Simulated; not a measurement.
# C2H9BSi2: a changed input and its effect

System: C2H9BSi2.
Method of run 1: RKS PBE0-D4/def2-TZVPP.

The geometry comes from this level: PBE0-D4/def2-TZVP. Text and figures count atoms from 1; the logs count them from 0 in places.

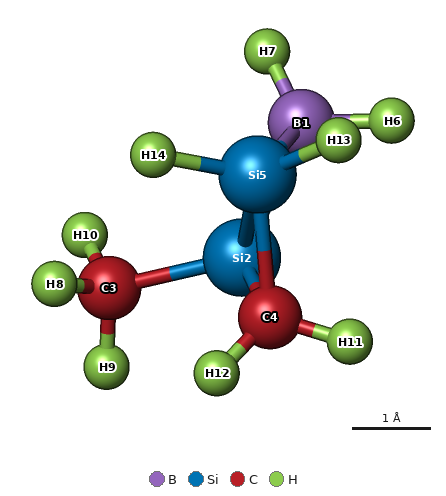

Figure 1. The structure (ball-and-stick view, seen at a tilt; atoms are numbered from 1 in the order of the input). Bond lengths as drawn: B–H 1.20 to 1.21 Å, B–Si 1.92 to 2.14 Å, C–H 1.09 Å, C–Si 1.86 to 1.92 Å, H–Si 1.48 to 1.49 Å and Si–Si 2.41 Å.

## Input, run 1
```yaml
crystal:
  periodic: [false, false, false]
  atoms:
    - {symbol: B, position_ang: [0.259528, 1.724290, -0.498241]}
    - {symbol: Si, position_ang: [-0.444055, 0.372715, 0.675088]}
    - {symbol: C, position_ang: [0.461181, -0.468212, 2.075719]}
    - {symbol: C, position_ang: [-1.173327, -0.844844, -0.533659]}
    - {symbol: Si, position_ang: [0.273409, -0.126796, -1.574624]}
    - {symbol: H, position_ang: [-0.531958, 2.216133, -1.265906]}
    - {symbol: H, position_ang: [1.199006, 2.381504, -0.156913]}
    - {symbol: H, position_ang: [1.038154, -1.315203, 1.692117]}
    - {symbol: H, position_ang: [-0.255701, -0.864447, 2.801026]}
    - {symbol: H, position_ang: [1.135429, 0.219832, 2.587091]}
    - {symbol: H, position_ang: [-2.120253, -0.537034, -0.977860]}
    - {symbol: H, position_ang: [-1.180876, -1.904234, -0.288162]}
    - {symbol: H, position_ang: [-0.107458, 0.173710, -2.973770]}
    - {symbol: H, position_ang: [1.433920, -1.056514, -1.533007]}
basis:
  gaussian: {orbitals: def2-TZVPP}
hamiltonian: {xc: pbe0, dispersion: d4}
output: {orbitals: {seedname: orbitals}}
```

Launched with:
```bash
dft run in.yaml --threads 4 --pin off --events-out ev --progress --plain --max-ram 10444MiB
```

Hardware: 4 threads of Arm Neoverse V1, 23 GiB of memory available, shared host.

## Output (run 1)
```
Functional definition: PBE0
  parameter a = 0.25
  parameter kappa = 0.804
  parameter beta = 0.06672455060314922
  exchange = (1 - a)*pbe_x(kappa = kappa, mu = beta*pi^2/3) + a*exact_x
  correlation = pbe_c(beta = beta)
1642 factors; their error is unknown
mean field evaluation 1: about -18630.5501 eV, gradient 7.0e1 eV
mean field evaluation 2: about -18625.9640 eV, gradient 7.8e1 eV
mean field evaluation 4: about -18642.6534 eV, gradient 4.4e0 eV
mean field evaluation 8: about -18642.7044 eV, gradient 7.6e-2 eV
mean field evaluation 16: about -18642.7298 eV, gradient 6.8e-5 eV
mean field -18642.72983522 eV, -685.1076849481 hartree, gradient 6.8e-5 eV, S^2 0.000000; 0 other end points of the search recorded, 0 dependent functions left out
reference -18642.72987331 eV, -685.1076863478 hartree; 27, 27 occupied and 276, 276 virtual orbitals, 1642 factors
Total energy: -18643.02966323 eV, -685.1187034244 hartree
```

The input of run 2 differs as follows (lines with − go, lines with + come):
```diff
-hamiltonian: {xc: pbe0, dispersion: d4}
+hamiltonian: {xc: {name: wB97X-V}}
```

What does this change do to the results?

The total energies belong to different models, so their difference says nothing on which is more stable or more accurate. The HOMO goes from −6.79 to −8.87 eV. The LUMO goes from −1.99 to −0.03 eV. On the same kind of shared host run 2 took about 2.6 times as long.

## Output (run 2)
```
Functional definition: wB97X-V
  parameter omega = 0.3/bohr
  parameter cx = 0.167
  parameter cx1 = 0.603
  parameter cx2 = 1.194
  parameter css0 = 0.556
  parameter css1 = -0.257
  parameter cos0 = 1.219
  parameter cos1 = -1.850
  parameter b = 6.0
  parameter c = 0.01
  exchange = spin_sum(e_x_unif_sr(omega)*poly(b97_u_x, 1 - cx, cx1, cx2)) + cx*exact_x_sr(omega) + exact_x_lr(omega)
  correlation = spin_sum(e_c_pw_same_spin*poly(b97_u_same, css0, css1))
      + integral(e_c_pw_opposite_spin*poly(b97_u_opposite, cos0, cos1)) + vv10(b, c)
1642 factors; their error is unknown
417 factors; integrals over basis functions are off by at most 1.1e-5 eV
mean field evaluation 1: about -18644.1835 eV, gradient 4.8e1 eV
mean field evaluation 2: about -18647.1862 eV, gradient 3.3e1 eV
mean field evaluation 4: about -18649.7035 eV, gradient 1.7e0 eV
mean field evaluation 8: about -18649.7276 eV, gradient 1.1e-1 eV
mean field evaluation 16: about -18649.7283 eV, gradient 5.2e-4 eV
mean field -18649.72829359 eV, -685.3648735494 hartree, gradient 2.0e-5 eV, S^2 0.000000; 0 other end points of the search recorded, 0 dependent functions left out
reference -18649.72829103 eV, -685.3648734555 hartree; 27, 27 occupied and 276, 276 virtual orbitals, 1642 factors
Total energy: -18649.72829103 eV, -685.3648734555 hartree
```

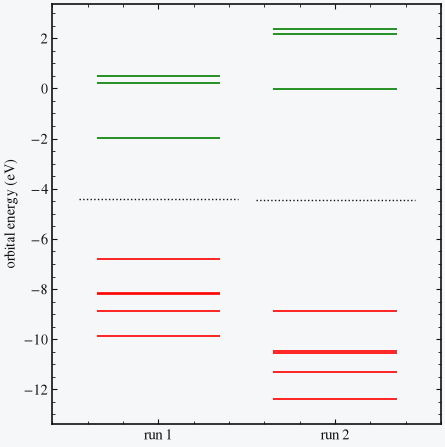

Figure 2. The five highest filled and three lowest empty orbital energies of the two runs; the dotted lines part filled from empty levels. The HOMO–LUMO gap is 4.79 eV in run 1 and 8.84 eV in run 2.

## The two runs side by side

```csv
quantity,run 1,run 2
outcome,converged,converged
total energy (hartree),−685.118703,−685.364873
HOMO (eV),−6.79,−8.87
LUMO (eV),−1.99,−0.03
basis functions,303,303
wall time (shared host),4.7 s,12 s
```
